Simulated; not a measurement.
**Single-point calculation, with input and output: CH6AlCl2P**

System: CH6AlCl2P.
Method: RKS B3LYP5/6-31++G**.

The geometry comes from this level: PBE0-D4/def2-TZVP.

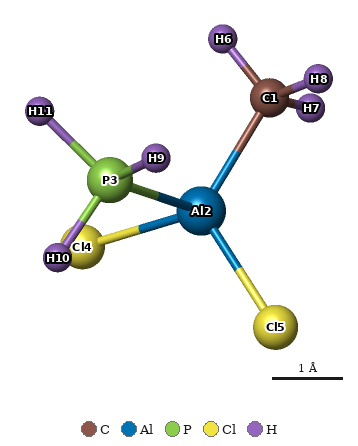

The structure as given in the input (ball-and-stick view, seen at a tilt; atoms are numbered from 1 in the order of the input). Sticks mark near contacts. Bond lengths as drawn: Al–C 1.94 Å, Al–Cl 2.13 Å, Al–P 2.52 Å, C–H 1.09 Å and H–P 1.41 Å.

### Input file
```yaml
crystal:
  periodic: [false, false, false]
  atoms:
    - {symbol: C, position_ang: [-1.695141, 0.437310, 0.739546]}
    - {symbol: Al, position_ang: [-0.366463, 0.618859, -0.663003]}
    - {symbol: P, position_ang: [1.593102, -0.832088, -0.036262]}
    - {symbol: Cl, position_ang: [-0.709714, -0.335965, -2.536194]}
    - {symbol: Cl, position_ang: [0.765145, 2.419709, -0.781949]}
    - {symbol: H, position_ang: [-2.043413, -0.594373, 0.839359]}
    - {symbol: H, position_ang: [-2.569566, 1.053809, 0.508746]}
    - {symbol: H, position_ang: [-1.311947, 0.768557, 1.708598]}
    - {symbol: H, position_ang: [2.321522, -0.584174, 1.144184]}
    - {symbol: H, position_ang: [2.639684, -0.779816, -0.974725]}
    - {symbol: H, position_ang: [1.442291, -2.228829, 0.072298]}
basis:
  gaussian: {orbitals: "6-31++G**"}
hamiltonian: {xc: {name: B3LYP5}}
accuracy: high
scf: {lower_state_search: off}
outputs: {forces: true}
output: {forces: true}
```

Command:
```bash
dft run in.yaml --threads 4 --pin off --events-out ev --progress --plain --max-ram 10444MiB
```

### The program's output
```
Error: YAML parse error: error: line 20 column 1: unknown field `outputs`, expected one of crystal, accuracy, basis, kpoints, hamiltonian, magnetization, projection, total_charge, correlation, batch, efield, external_charges, scf, relax, neb, saddle, md, ramp, phonons, dielectric, real_time, elastic, magnetic_configurations, gw, evaluate, workflow, output, checkpoint, execution
  --> <input>:20:1
   |
18 | accuracy: high
19 | scf: {lower_state_search: off}
20 | outputs: {forces: true}
   | ^ unknown field `outputs`, expected one of crystal, accuracy, basis, kpoints, hamiltonian, magnetization, projection, total_charge, correlation, batch, efield, external_charges, scf, relax, neb, saddle, md, ramp, phonons, dielectric, real_time, elastic, magnetic_configurations, gw, evaluate, workflow, output, checkpoint, execution
21 | output: {forces: true}
   |
```

### What the run reported

```csv
quantity,value
outcome,refused by the program
hardware,"4 threads of Arm Neoverse V2, 23 GiB of memory available, shared host"
```

### What went wrong

This input holds a deliberate fault: key. The program refused the input: “YAML parse error: error: line 20 column 1: unknown field `outputs`, expected one of crystal, accuracy, basis, kpoints, hamiltonian, magnetization, projection, total_charge, correlation, batch, efield, external_charges, scf, relax, neb, saddle, md, ramp, phonons, dielectric, real_time, elastic, magnetic_configurations, …”

The run behind this (11 atoms in its input) lasted 0.05 s of wall time on 4 threads of Arm Neoverse V2. The machine was shared with other jobs. The program was a development build.
